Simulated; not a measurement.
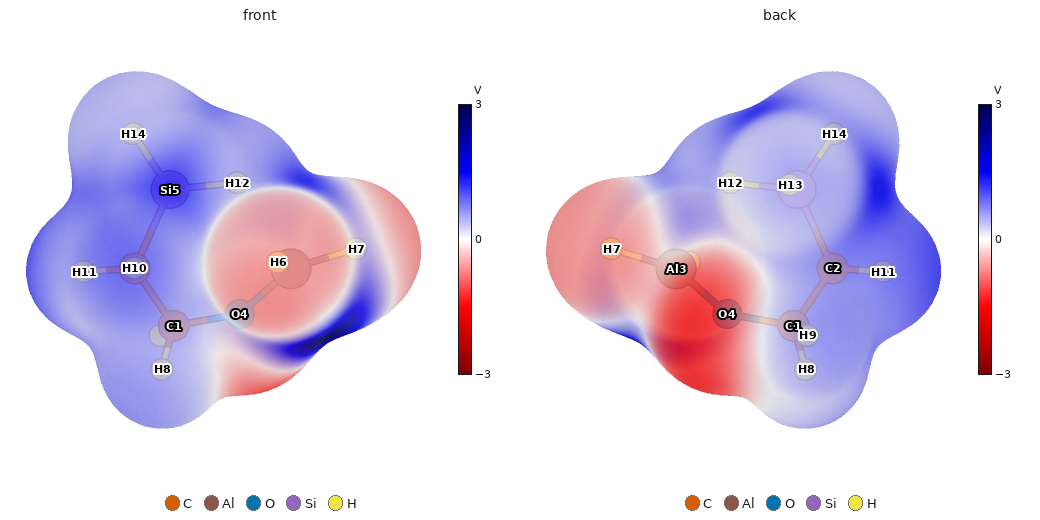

C2H9AlOSi (SMILES [AlH2][O]CC[SiH3]). The molecular electrostatic potential painted on the density surface at 0.002 e/bohr³, seen from the front and from behind; the colour scale runs from red (negative) to blue (positive).

Geometry: B3LYP-D3(BJ)/def2-SVP.

Method: isolated molecule in a Gaussian basis; Kohn-Sham density functional theory, functional PBE0.

```tsv
atom	x (Å)	y (Å)	z (Å)
C	-0.8457	-0.0591	1.7713
C	0.3178	0.9452	1.8558
Al	0.6875	-1.7178	-0.0460
O	-0.6592	-0.9905	0.7441
Si	0.9130	1.4602	0.1396
H	1.9840	-2.0826	0.7910
H	0.4110	-2.2369	-1.5091
H	-0.9680	-0.5711	2.7452
H	-1.7863	0.4919	1.5833
H	1.1825	0.5014	2.3812
H	0.0280	1.8411	2.4315
H	1.4524	0.2404	-0.5845
H	-0.1742	2.0054	-0.7164
H	2.0558	2.4124	0.2102
```

> Where is the surface potential most negative and most positive?

The most negative region (about −1.4 V, or −32 kcal/mol for a unit charge) lies over O4, the most positive (about +2.6 V, or +60 kcal/mol for a unit charge) over Al3. O4 is a likely acceptor of a hydrogen bond.

Time and hardware: the run behind this (14 atoms in its input) needed 5.1 s of wall time on 2 threads of Intel Xeon Platinum 8488C (Sapphire Rapids). Command: `dft run input.yaml --threads 2 --pin off --max-ram 4350MiB --events-out events.jsonl --progress --plain --runs-dir runs`. The host was shared, and the program was a development build.
